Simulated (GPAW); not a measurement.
**SiN₂H₆: atomisation calculation**

- system: SiN₂H₆, SMILES N[SiH2]N
- method: PBE/plane waves, RKS, scalar-relativistic datasets (GPAW 26.7.0)

The geometry comes from this level: GFN2-xTB.

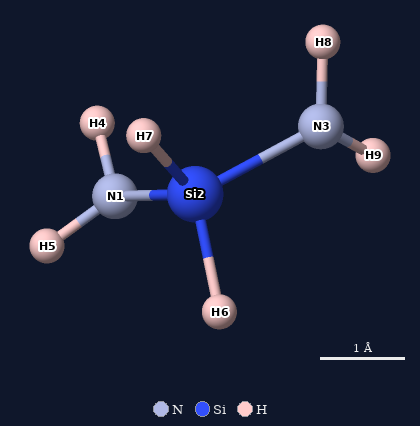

Fig. 1: The structure (ball-and-stick view, seen at a tilt; atoms are numbered from 1 in the order of the input).

The input (run.py):
```python
from ase import Atoms
from ase.io import read
from gpaw import GPAW, PW

atoms = read("run.sdf")
atoms.center(vacuum=4.5)

calc = GPAW(mode={"name": "pw", "ecut": 600},
            xc="PBE",
            maxiter=100,
            symmetry="off",
            txt="-")
atoms.calc = calc

e = atoms.get_potential_energy()
e_mol = {"PBE": e}

e_atom = {}
for symbol in sorted(set(atoms.symbols)):
    atom = Atoms(symbol, cell=atoms.cell, pbc=atoms.pbc)
    atom.center()
    atom.calc = GPAW(mode=PW(600),
                     xc="PBE",
                     maxiter=150,
                     symmetry="off",
                     hund=True,
                     txt=f'{symbol}_atom.txt')
    e = atom.get_potential_energy()
    e_atom[symbol] = {"PBE": e}

atomisation = {xc: sum(e_atom[x][xc] for x in atoms.symbols) - e_mol[xc] for xc in e_mol}
for xc, de in atomisation.items():
    print(f'{xc:32} {de:9.3f} eV')
```

File run.sdf:
```

     RDKit          3D

  9  8  0  0  0  0  0  0  0  0999 V2000
   -0.8219    0.1281   -1.1673 N   0  0  0  0  0  0  0  0  0  0  0  0
    0.3922    0.4717    0.0203 Si  0  0  0  0  0  4  0  0  0  0  0  0
    0.3033   -0.5909    1.3721 N   0  0  0  0  0  0  0  0  0  0  0  0
   -0.8848   -0.8059   -1.5422 H   0  0  0  0  0  0  0  0  0  0  0  0
   -0.9656    0.7933   -1.9092 H   0  0  0  0  0  0  0  0  0  0  0  0
    0.0722    1.8158    0.4908 H   0  0  0  0  0  0  0  0  0  0  0  0
    1.7754    0.3301   -0.4517 H   0  0  0  0  0  0  0  0  0  0  0  0
    0.6877   -1.5180    1.2956 H   0  0  0  0  0  0  0  0  0  0  0  0
   -0.5585   -0.6242    1.8917 H   0  0  0  0  0  0  0  0  0  0  0  0
  2  1  1  0
  3  2  1  0
  4  1  1  0
  5  1  1  0
  6  2  1  0
  7  2  1  0
  8  3  1  0
  9  3  1  0
M  END
$$$$
```

Run on 1 thread of Intel Xeon @ 2.50GHz (Skylake/Cascade Lake), 189 GiB of memory available, shared host.

Launch command:
```bash
OMP_NUM_THREADS=1 python run.py
```

What the program printed:
```
__  _  _
 | _ |_)|_||  |
 |__||  | ||/\| - 26.7.0

units:  Angstrom and eV
cores:  1
OpenMP: False

Versions:
  Python: 3.12.14
  ASE:    3.29.0
  Numpy:  2.5.5
  Scipy:  1.18.1
  Libxc:  7.0.0

Input parameters:
  mode=PW(ecut=600),
  maxiter=100,
  symmetry=Symmetry(point_group=False, time_reversal=False),
  xc=XC(name='PBE')

Diagonalizing LCAO Hamiltonian
Converting LCAO to pw mode
         .----------------------------.
        /|                            |
       / |                            |
      /  |                            |
     /   |                            |
    /    |                            |
   /     |                            |
  /      |                            |
 *       |                            |
 |       |                            |
 |       |       H  H                 |
 |       |         H                  |
 |       |          Si H              |
 |       |      N                     |
 |       |       H                    |
 |       |      H                     |
 |       .----------------------------.
 |      /                            /
 |     /                            /
 |    /                            /
 |   /                            /
 |  /                            /
 | /                            /
 |/                            /
 *----------------------------*

Atoms  # Å, Bohr magnetons
|   | symbol |        x |        y |        z |    initial magnetic moments |
|---|--------|----------|----------|----------|-----------------------------|
| 0 |      N | 4.643700 | 6.146100 | 5.241900 | ( 0.0000,  0.0000,  0.0000) |
| 1 |     Si | 5.857800 | 6.489700 | 6.429500 | ( 0.0000,  0.0000,  0.0000) |
| 2 |      N | 5.768900 | 5.427100 | 7.781300 | ( 0.0000,  0.0000,  0.0000) |
| 3 |      H | 4.580800 | 5.212100 | 4.867000 | ( 0.0000,  0.0000,  0.0000) |
| 4 |      H | 4.500000 | 6.811300 | 4.500000 | ( 0.0000,  0.0000,  0.0000) |
| 5 |      H | 5.537800 | 7.833800 | 6.900000 | ( 0.0000,  0.0000,  0.0000) |
| 6 |      H | 7.241000 | 6.348100 | 5.957500 | ( 0.0000,  0.0000,  0.0000) |
| 7 |      H | 6.153300 | 4.500000 | 7.704800 | ( 0.0000,  0.0000,  0.0000) |
| 8 |      H | 4.907100 | 5.393800 | 8.300900 | ( 0.0000,  0.0000,  0.0000) |

Unit cell  # Å
| periodic |         x |         y |         z |   lengths |    angles |
|----------|-----------|-----------|-----------|-----------|-----------|
|       no | 11.741000 |  0.000000 |  0.000000 | 11.741000 | 90.000000 |
|       no |  0.000000 | 12.333800 |  0.000000 | 12.333800 | 90.000000 |
|       no |  0.000000 |  0.000000 | 12.800900 | 12.800900 | 90.000000 |

Number of symmetries: 1
Symmetry operations  # r_c * U_cc + t_c -> r_c
|   | kind |            matrix            |
|---|------|------------------------------|
| 0 |  E   |  1, 0, 0,  0, 1, 0,  0, 0, 1 |

BZ-sampling:
  Number of BZ points: 1
  Number of IBZ points: 1

  Monkhorst-Pack size: [1, 1, 1]
  Monkhorst-Pack shift: [0, 0, 0]

K-points  # in reciprocal-cell coordinates
|   |                                coordinates |     weight |
|---|--------------------------------------------|------------|
| 0 | (  0.00000000,   0.00000000,   0.00000000) | 1.00000000 |

Plane wave coefficients: 30933
Cutoff: 600.0 eV

Spin-components: 1 (collinear spins)
Bands:           16
Projectors:      33
Spin-degeneracy: 2
Datatype:        float64

  Storage: CPU
  Wave functions: 7_918_848 bytes (7_918_848 per core)
  Projectors: 15_342_768 bytes (15_342_768 per core)

Parallelization:
  kpt:    1
  domain: 1
  band:   1

Density:
  Valence electrons: 20.0
  Components: 1
  Grid points: [70 70 75]
  Charge: 0.0  # |e|

Potential:
  Grid points: [70 70 75]

species:
  N:
    name:    Nitrogen
    Z:       7.0
    valence: 5
    core:    2
    charge:  0.0  # [|e|]
    file:    N.PBE.gz
    compensation charges:
      type: gauss
      rc: 0.18  # [Å]
      lmax: 2
    cutoffs:
      filter: 1.11  # [Å]
      core: 0.96  # [Å]
    projectors
    | kind |    occ | energy [eV] | rcut [Å] |
    |------|--------|-------------|----------|
    |   2s |  2.000 |     -18.583 |    0.603 |
    |   2p |  3.000 |      -7.089 |    0.529 |
    |    s |        |       8.629 |    0.603 |
    |    p |        |      20.123 |    0.529 |
    |    d |        |       0.000 |    0.577 |

    Using partial waves for N as LCAO basis

  Si:
    name:    Silicon
    Z:       14.0
    valence: 4
    core:    10
    charge:  0.0  # [|e|]
    file:    Si.PBE.gz
    compensation charges:
      type: gauss
      rc: 0.33  # [Å]
      lmax: 2
    cutoffs:
      filter: 1.86  # [Å]
      core: 2.06  # [Å]
    projectors
    | kind |    occ | energy [eV] | rcut [Å] |
    |------|--------|-------------|----------|
    |   3s |  2.000 |     -10.812 |    1.058 |
    |   3p |  2.000 |      -4.081 |    1.058 |
    |    s |        |      16.399 |    1.058 |
    |    p |        |      23.130 |    1.058 |
    |    d |        |       0.000 |    1.058 |

    Using partial waves for Si as LCAO basis

  H:
    name:    Hydrogen
    Z:       1.0
    valence: 1
    core:    0
    charge:  0.0  # [|e|]
    file:    H.PBE.gz
    compensation charges:
      type: gauss
      rc: 0.15  # [Å]
      lmax: 2
    cutoffs:
      filter: 0.85  # [Å]
      core: 0.53  # [Å]
    projectors
    | kind |    occ | energy [eV] | rcut [Å] |
    |------|--------|-------------|----------|
    |   1s |  1.000 |      -6.494 |    0.476 |
    |    s |        |      20.717 |    0.476 |
    |    p |        |       0.000 |    0.476 |

    Using partial waves for H as LCAO basis

Reference energy: -10924.728232  # eV

eigensolver:
  PPCG
  Converge bands: occupied
  niter=2

density mixing:
  MSR1-Mixer
  Pratt-step length: 0.05
  Maximum mixing coefficient: 0.75
  Old densities: 10
  SVD Regularization: 0.005
  Good broyden scale: 1.0
  Trust region scale: 1.0
  Backstep threshold: 4.0
  History deletion threshold: 6.0
  Fourier metric: weight=20.0, sigma=0.015

occupation numbers:
  # Zero width

poisson solver:
  ecut: 4800.0  # eV

xc functional:
  name: PBE with 2 nearest neighbor stencil

Initialization done in: 11.345 s

convergence criteria:
- Maximum [total energy] change in last 3 cyles: 0.0005 eV / valence electron
- Maximum integral of absolute [dens]ity change: 0.0001 electrons / valence electron
- Maximum integral of absolute [eigenst]ate change: 4e-08 eV^2 / valence electron
maximum number of iterations: 100

SCF iterations
|iter     |     time |      energy | eigst |  dens |
|---------|----------|-------------|-------|-------|
|iter:   1| 00:00:14 |  -50.371091 | +0.46 |       |
|iter:   2| 00:00:22 |  -49.149256 | -1.28 | -0.53 |
|iter:   3| 00:00:29 |  -44.762927 | -0.07 | -0.57 |
|iter:   4| 00:00:37 |  -44.523585 | -0.99 | -1.14 |
|iter:   5| 00:00:45 |  -44.504509 | -2.30 | -1.49 |
|iter:   6| 00:00:54 |  -44.504790 | -3.41 | -2.28 |
|iter:   7| 00:01:01 |  -44.504879c| -4.30 | -2.58 |
|iter:   8| 00:01:08 |  -44.504914c| -5.21 | -3.01 |
|iter:   9| 00:01:15 |  -44.504913c| -6.28 | -3.63 |
|iter:  10| 00:01:23 |  -44.504913c| -7.12 | -4.18c|
|iter:  11| 00:01:28 |  -44.504913c| -7.57c| -4.78c|

Converged in 11 steps
SCF loop duration: 76.502 s (6.955 s/step)
Energy contributions relative to reference atoms: (reference = -10924.728232)

Energy contributions:
  Kinetic:          47.224815
  Coulomb:         -49.481309
  Zero:             -0.023282
  External:          0.000000
  Xc:              -42.225137
  Entropy:           0.000000
  Spinorbit:         0.000000
  ----------------------------
  Free energy:     -44.504913
  Extrapolated:    -44.504913

dipole moment: (-0.113583, -0.249792, -0.190922)  # |e|*Ang

Fermi level: -3.135
Eigenvalues  # (at kpt = [0.000, 0.000, 0.000])
| band index |      eig [eV] | occ [0-2] |
|------------|---------------|-----------|
|          0 |       -20.964 |     2.000 |
|        ... |               |           |
|          2 |       -12.888 |     2.000 |
|          3 |       -11.733 |     2.000 |
|          4 |       -11.577 |     2.000 |
|          5 |        -9.846 |     2.000 |
|          6 |        -8.661 |     2.000 |
|          7 |        -7.901 |     2.000 |
|          8 |        -5.954 |     2.000 |
|          9 |        -5.670 |     2.000 |
|         10 |        -0.601 |     0.000 |
|         11 |        -0.164 |     0.000 |
|         12 |         0.280 |     0.000 |
|         13 |         0.583 |     0.000 |
|         14 |         0.637 |     0.000 |
|         15 |         0.768 |     0.000 |

Gap: 5.069 eV
Transition (v -> c):
  (s=0, k=0, n=9, [0.00, 0.00, 0.00]) -> (s=0, k=0, n=10, [0.00, 0.00, 0.00])
No difference between direct/indirect transitions
vacuum-level: 0.236  # V
PBE                                 30.944 eV
```

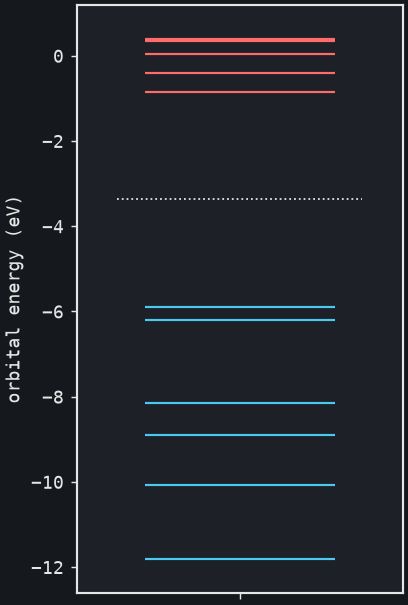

Fig. 2: Orbital energies near the frontier; the dotted line parts filled from empty levels, and levels within 0.02 eV of each other stand side by side. Highest filled −5.91 eV, lowest empty −0.84 eV, 5.07 eV apart.

Summary:

```json
{"quantity": "outcome", "value": "converged"}
{"quantity": "energy relative to the program's reference atoms", "value": "−44.5049 eV"}
{"quantity": "atomisation energy", "value": "30.944 eV"}
{"quantity": "HOMO", "value": "−5.91 eV"}
{"quantity": "LUMO", "value": "−0.84 eV"}
{"quantity": "dipole moment", "value": "1.61 D"}
{"quantity": "wall time", "value": "4.1 min"}
{"quantity": "peak memory", "value": "1.8 GiB"}
```
